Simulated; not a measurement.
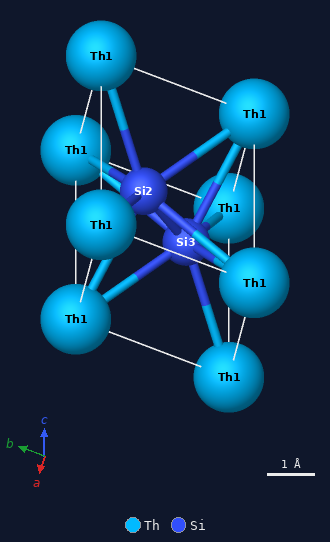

The input geometry (ball-and-stick view of the cell of the calculation, seen at an oblique angle; atoms are numbered from 1 in the order of the input).

Single-point calculation, with input and output: ThSi$_{2}$

- system: ThSi$_{2}$ (P6/mmm, 3 atoms in the cell)
- method: DFT, PBE, plane waves, PAW, Ueff = 40 eV on Th f, no spin polarisation

The structure was built on a prototype by a generator; it need not be a known phase. Some settings of this run were made unusual or wrong on purpose. Figures and captions count atoms from 1; the log counts them from 0 in places.

The input:
```yaml
crystal:
  lattice:
    - [4.124263431484, 2.958275764184e-11, -1.291860721465e-29]
    - [-2.062131715768, 3.571716903549, -1.559303180664e-18]
    - [-3.976970791307e-33, -1.949543652802e-18, 4.149517275945]
  atoms:
    - { symbol: Th, position: [-1.200471442581e-34, -6.139715264706e-36, 5.795634610449e-70] }
    - { symbol: Si, position: [0.3333333333333, 0.6666666666667, 0.5] }
    - { symbol: Si, position: [0.6666666666667, 0.3333333333333, 0.5] }
basis:
  ecutwfc: 420
  ecutrho_ratio: 4
kpoints:
  mp_grid: { grid: [8, 8, 6] }
hamiltonian:
  xc: pbe
  hubbard: { sites: [{ species: Th, l: f, u_eff: 40.0 }] }
scf:
  occupations: { method: gaussian, width: 0.05 }
  max_iter: 60
output:
  forces: true
  stress: true
```

Run on 4 threads of Arm Neoverse V1, 24 GiB of memory available, shared host.

Launch command:
```bash
dft run input.yaml --threads 4 --pin off --max-ram 6144MiB --backend cpu --events-out ev --progress --plain --runs-dir out
```

What the program printed:
```
Th: projections on atomic orbitals take those of the free atom [Xe 4f14 5d10] 5f0 6s2 6p6 6d2 7s2, of charge +0.00 (hamiltonian.pseudopotentials.projection_atoms); the dataset's partial waves leave at most 9.8e-5 of an orbital's norm unspanned inside its sphere
Si: projections on atomic orbitals take those of the free atom [Ne] 3s2 3p2, of charge +0.00 (hamiltonian.pseudopotentials.projection_atoms); the dataset's partial waves leave at most 6.1e-8 of an orbital's norm unspanned inside its sphere
Engine: dft, aarch64-unknown-linux-gnu
Pseudopotentials: kind: paw
Pseudopotential: Th, paw, valence charge 12, recommended cutoff 420 eV (normal), Th.paw
Pseudopotential: Si, paw, valence charge 4, recommended cutoff 420 eV (normal), Si.paw
Functional definition: PBE
  parameter kappa = 0.804
  parameter beta = 0.06672455060314922
  exchange = pbe_x(kappa = kappa, mu = beta*pi^2/3)
  correlation = pbe_c(beta = beta)
Crystal: 3 atoms, lattice volume = 61.125 Å³
Basis set: ecut = 420 eV, 1177 PW (Γ), exchange–correlation on 60×60×60 points (8 copies of the dense FFT grid, shifted against one another)
Bands: 14, of which v1, the nominal top of the filled ones, is band 10 counted from 1 (9 counted from 0)
Symmetry: 24 space group operations
Space group: P6/mmm (ITA 191), of the structure as read, at distance tolerance 3.9e-5 Å
k-points: 40 of 384
Non-local potential: Th, projectors of the file, l = 0: 3, l = 1: 2, l = 2: 2, l = 3: 3
Non-local potential: Si, projectors of the file, l = 0: 2, l = 1: 2, l = 2: 2
PAW form: soft (Blöchl's): semilocal exchange-correlation on the pseudo side does not see the compensation charge
PAW one-centre angular grid: Th, 590 points (default); XC on 64 Gauss nodes
PAW one-centre angular grid: Si, 110 points (default); XC on 64 Gauss nodes
Initial density: superposition of atomic densities (chi_scale 0.1, normalization cell, long waves kept (reshape's long-wave potential 0.00 eV rms))
Initial wavefunctions: pseudopotential atomic-orbital guess
Functional: x = pbe(κ = 0.804, μ = 0.2195149727645171), c = pbe(β = 0.06672455060314922)
SCF iter   1: F=—  HF=-14504.716760 eV  |F-HF|=—  |Δ(HF+E_count)|=         —  Δρ=3.09e-2  dr2=1.05e0  ethr=3.10e-3  ⟨swp⟩=9.2  Hψ=4608  notcnv=0
preconditioner: auto → none  [metal: Δε(μ)=0.055 eV  Ē_g=11.677 eV  σ=0.050 eV  W_gap=0.45  n_scr=8 (ndim 8)  ℏωp=20.2 eV  f_vac=0.000  D(μ)=1.49/eV (n_scr^D=8)  sad-step TF]
SCF iter   2: F=—  HF=-14504.609642 eV  |F-HF|=—  |Δ(HF+E_count)|=   1.07e-1  Δρ=1.92e-2  dr2=3.69e-1  ethr=3.10e-3  ⟨swp⟩=3.0  Hψ=1267  notcnv=0  defer=6
SCF iter   3: F=—  HF=-14504.519152 eV  |F-HF|=—  |Δ(HF+E_count)|=   9.05e-2  Δρ=1.99e-3  dr2=1.50e-3  ethr=1.85e-3  ⟨swp⟩=3.2  Hψ=1386  notcnv=0  defer=6
SCF iter   4: F=—  HF=-14504.516957 eV  |F-HF|=—  |Δ(HF+E_count)|=   2.20e-3  Δρ=4.52e-4  dr2=1.88e-4  ethr=7.48e-6  ⟨swp⟩=3.6  Hψ=1468  notcnv=0  defer=6
SCF iter   5: F=—  HF=-14504.516889 eV  |F-HF|=—  |Δ(HF+E_count)|=   6.79e-5  Δρ=9.13e-5  dr2=1.14e-5  ethr=9.42e-7  ⟨swp⟩=3.4  Hψ=1281  notcnv=0  defer=6
SCF iter   6: F=—  HF=-14504.516882 eV  |F-HF|=—  |Δ(HF+E_count)|=   6.37e-6  Δρ=1.81e-5  dr2=2.02e-7  ethr=5.71e-8  ⟨swp⟩=3.2  Hψ=1149  notcnv=0  defer=6
SCF iter   7: F=-14504.516882 eV  HF=-14504.516882 eV  |F-HF|=1.60e-8  |Δ(HF+E_count)|=   1.98e-8  Δρ=4.67e-6  dr2=2.50e-8  ethr=5.00e-10  ⟨swp⟩=7.0  Hψ=2676  notcnv=0
SCF 1 converged in 7 iterations: F = -14504.516882 eV  dr2 = 2.50e-8
  greatest PAW one-centre occupation: 0.978 electrons in one spin orbital (limit 2), on the Th atom at site 0 (counted from 0), in its partial waves of l = 0
```

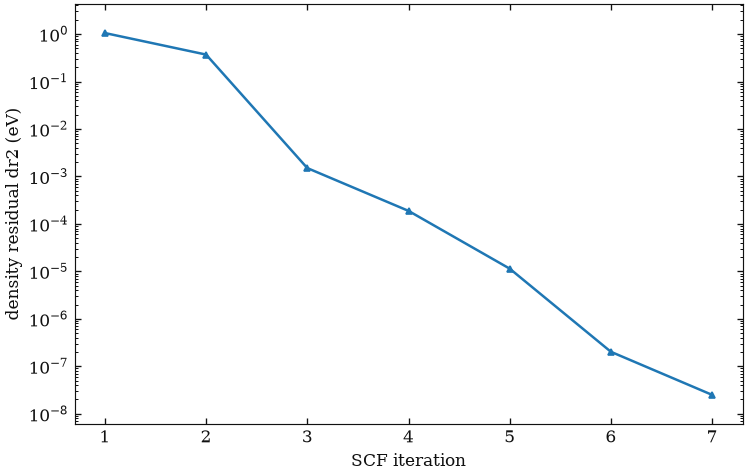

Convergence of the self-consistent field: density residual dr2 against the SCF iteration. The residual falls at every step.

```
SCF converged after 7 iterations
Free energy (F): -14504.516882 eV
Harris-Foulkes:  -14504.516882 eV  (|F-HF|=1.60e-8)
Internal energy: -14504.516123 eV  (E = F + TS)
E sigma→0 (E₀):  -14504.516503 eV
Entropy (-TS):   -0.000759 eV (-0.253 meV/atom)
Fermi energy:    14.068961 eV
--- Per-component energies (eV) ---
  E_band       = 25.966033
  E_kinetic    = 309.385297
  E_local      = -346.580332  (includes V_loc(G=0)·N_el)
  E_nonlocal   = 204.913579
  E_hartree    = 90.639193
  E_xc         = -503.540217
  E_vxc        = -276.579024  (∫ρ·V_xc dr)
  E_hubbard    = 0.443728  (on-site DFT+U / exact-exchange correction)
  E_vhub       = 0.442932  (the Hubbard potential's part of the band-sum identity)
  E_paw        = -13070.314234  (= ΣΔE_a)
  E_vpaw       = -46.896042  (= ΣTr[D̂ρ^β])
  E_aug_tail   = 0.000013  (compensation charges beyond the density's cutoff)
  E_ewald      = -1189.463150
  E_smearing   = -0.000759  (= −TS)
  E_closure    = 0.000000  (closes the sum)
  Σ components = -14504.516882   (vs F -14504.516882, Δ=0.00e0)
--- Forces (eV/Å), atoms counted from 1 ---
  atom   1  Th    -0.00000000     0.00000000     0.00000000
  atom   2  Si     0.00000000     0.00000000    -0.00000000
  atom   3  Si    -0.00000000    -0.00000000     0.00000000
  max |Σ_I F_I| component: 1.11e-16 eV/Å
--- Stress (GPa, compression-positive) ---
       14.035693       0.000000      -0.000000
        0.000000      14.035693       0.000000
       -0.000000       0.000000      12.186970
  P = ⅓ Tr σ = 13.4195 GPa (134.195 kbar)
Occupation matrices written to [file]
```

What the run reported:

- outcome: converged
- space group (tolerance 0.01 Å): P6/mmm (191)
- electrons treated: 20
- free energy: −14504.5169 eV
- Fermi energy: 14.069 eV
- pressure: 13.42 GPa
- largest force (length of the vector): under 0.001 eV/Å
- wall time: 1.3 s (CPU time 4.5 s)
- peak memory: 0.41 GiB

Diagnosis:

This input holds a deliberate fault: an enormous or negative U (`hamiltonian.hubbard`). Such a U drives the occupations to unphysical values. The run converged all the same; its numbers are those of the faulty input and shouldn't be used.
